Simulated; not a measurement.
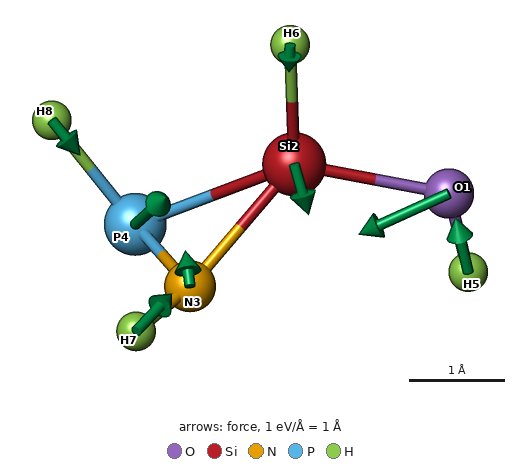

Starting geometry of SiPNH4O with the computed forces as green arrows. Style: ball-and-stick. Shown face on.

The start comes from PBE-D4/def2-SVP.

All numbers below come from RKS PBE0-D4/def2-TZVP.

Input
```yaml
crystal:
  periodic: [false, false, false]
  atoms:
    - {symbol: O, position_ang: [-0.401156, 1.880664, -0.774698]}
    - {symbol: Si, position_ang: [0.102873, 0.594286, 0.162998]}
    - {symbol: N, position_ang: [0.446932, -0.916419, -0.556783]}
    - {symbol: P, position_ang: [-0.971533, -1.336502, 0.504359]}
    - {symbol: H, position_ang: [-0.965960, 1.636885, -1.530335]}
    - {symbol: H, position_ang: [0.995506, 1.209758, 1.187666]}
    - {symbol: H, position_ang: [1.199915, -1.544845, -0.842463]}
    - {symbol: H, position_ang: [-0.314375, -1.580928, 1.793556]}
basis:
  gaussian: {orbitals: def2-TZVP}
hamiltonian: {xc: pbe0, dispersion: d4}
relax: {f_tol: 0.005, max_steps: 150}
```

Run as
```bash
dft run in.yaml --threads 2 --pin off --events-out ev --progress --plain --max-ram 4352MiB
```

Question: Is this structure relaxed? If not, where do the atoms go?

Answer: It isn't relaxed: the largest force vector, on O1, is 1.07 eV/Å. The final displacements follow the starting forces only in part (cosine between the two patterns 0.62). After 9 accepted moves (11 points after the start) the energy has fallen by 1.80 kcal/mol. Largest force component: 1.1 eV/Å at the start, 0.0024 eV/Å at the end. The line search rejected the trial steps at points 5, 9 of the run, counted from 0. The atom that moves furthest after the best rigid fit is H7 (0.066 Å). By element the largest moves are H 0.066 Å, O 0.047 Å, P 0.038 Å, Si 0.015 Å, N 0.014 Å. Near-neighbour distances that change, for instance: Si2–P4 2.236 → 2.190 Å, O1–Si2 1.670 → 1.632 Å, N3–P4 1.821 → 1.787 Å, P4–H8 1.468 → 1.440 Å. Among the angles between lasting bonds that change: Si2–O1–H5 114.7° → 117.1°, Si2–N3–H7 144.1° → 141.7°.

The PBE0-D4/def2-TZVP relaxation behind this (8 atoms in its input) took 43 s of wall time on 2 threads of Arm Neoverse V1. The host was shared, and the program was a development build.
